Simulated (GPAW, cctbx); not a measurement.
# Structure factors of As by PBE, LDA, RPBE and r²SCAN

As in the trigonal space group R3̄m; a = 3.822 Å and c = 10.690 Å. The same cell was run with PBE, LDA, RPBE and r²SCAN in GPAW, and the bars show how far three structure factors of the conventional cell lie from those by PBE. The cell and the atoms were relaxed with PBE first. Core electrons are frozen as in free atoms, for r²SCAN as in those by PBE.

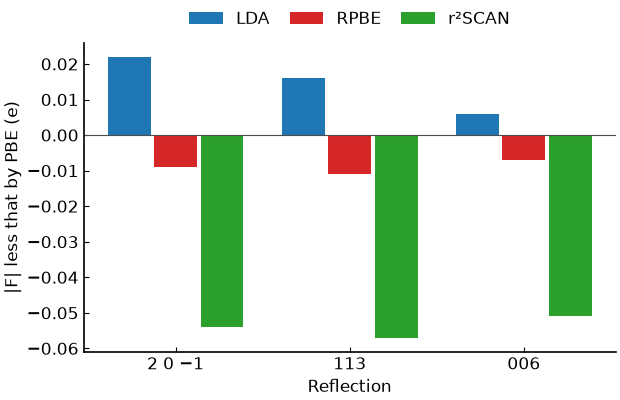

| functional | F(2 0 −1) (e) | F(113) (e) | F(006) (e) |
| --- | --- | --- | --- |
| PBE | 19.315 | 58.209 | 88.131 |
| LDA | 19.337 | 58.225 | 88.137 |
| RPBE | 19.306 | 58.198 | 88.124 |
| r²SCAN | 19.261 | 58.152 | 88.080 |

The largest difference is −0.057 e, by r²SCAN on 113. For comparison, bonding itself changes |F| of 113 by −0.385 e with PBE, so the choice of functional is a small correction to it.

Unless a measurement is named, the values are calculated.

Measured cost of the runs behind these results (As), on shared hosts:

| program | run | level | atoms | k-mesh | cutoff | hardware | runs | wall time |
| --- | --- | --- | --- | --- | --- | --- | --- | --- |
| GPAW | SCF and density | PBE | 2 | 6×6×6 | 450 eV | 8 MPI ranks of Arm Neoverse V2 | 1 | 3.3 s |
| cctbx | structure factors | – | – | – | – | 1 thread of Arm Neoverse V2 | 3 | 0.25 to 0.27 s each |
| GPAW | SCF and density | LDA | 2 | 6×6×6 | 450 eV | 8 MPI ranks of Arm Neoverse V2 | 1 | 3.4 s |
| GPAW | SCF and density | RPBE | 2 | 6×6×6 | 450 eV | 8 MPI ranks of Arm Neoverse V2 | 1 | 3.5 s |
| GPAW | SCF and density | r2SCAN | 2 | 6×6×6 | 450 eV | 8 MPI ranks of Arm Neoverse V2 | 1 | 8.1 s |

Each time is that of one step. Some steps read the files of earlier runs, which need not all be listed here.
